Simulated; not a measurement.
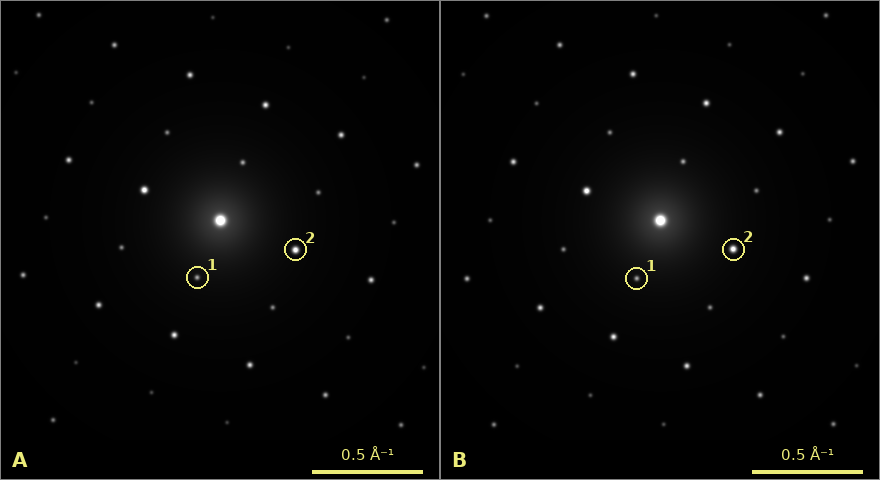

Kinematic electron diffraction patterns (300 kV, B = 0.5 Å², same scale) along [1-10] of the run's own cell, for the start and the end of one relaxation of LiBi3 with DFT PBE, scalar-relativistic, plane waves, PAW. k mesh 6×6×8. The start is a generated model structure, and the relaxation ends in the nearest stationary point of its symmetry, not necessarily the ground state. Spot 1 is -1 -1 0 and spot 2 is 0 0 -2 in both.

Start structure:

```yaml
crystal:
  lattice:
    - [7.06603, 0.00000, 0.00000]
    - [-3.53302, 6.11936, 0.00000]
    - [0.00000, 0.00000, 5.37582]
  atoms:
    - { symbol: Li, position: [0.33333, 0.66667, 0.25000] }
    - { symbol: Li, position: [0.66667, 0.33333, 0.75000] }
    - { symbol: Bi, position: [0.82250, 0.64500, 0.25000] }
    - { symbol: Bi, position: [0.17750, 0.82250, 0.75000] }
    - { symbol: Bi, position: [0.35500, 0.17750, 0.25000] }
    - { symbol: Bi, position: [0.17750, 0.35500, 0.75000] }
    - { symbol: Bi, position: [0.82250, 0.17750, 0.25000] }
    - { symbol: Bi, position: [0.64500, 0.82250, 0.75000] }
```

### Which pattern belongs to the start structure, and which to the relaxed one?

A is the start: its cell gives d(1) = 3.533 Å, d(2) = 2.688 Å and an angle of 90.0°. B is the relaxed structure, with d(1) = 3.477 Å (-1.6 %), d(2) = 2.772 Å (+3.1 %) and 90.0°.

### Summarise the relaxation behind the change.

The volume changed by -0.1 % to 29.03 Å³ an atom; with the mean shift removed, the atoms moved by up to 0.05 Å relative to the cell; the space group stayed P6_3/mmc (No. 194); the free energy fell by 2 meV an atom. Relaxed cell: a = 6.954 Å, b = 6.954 Å, c = 5.545 Å, α = 90.00°, β = 90.00°, γ = 120.00°.

The PBE cell relaxation behind this (8 atoms in its input) took 3.4 min of wall time on one thread of Arm Neoverse V2, with a peak memory of 0.64 GiB. The command was `dft run input.yaml --threads 1 --pin off --max-ram 2560MiB --backend cpu --events-out ev --progress --plain --runs-dir out`. The host was shared with other jobs. The program was a development build.
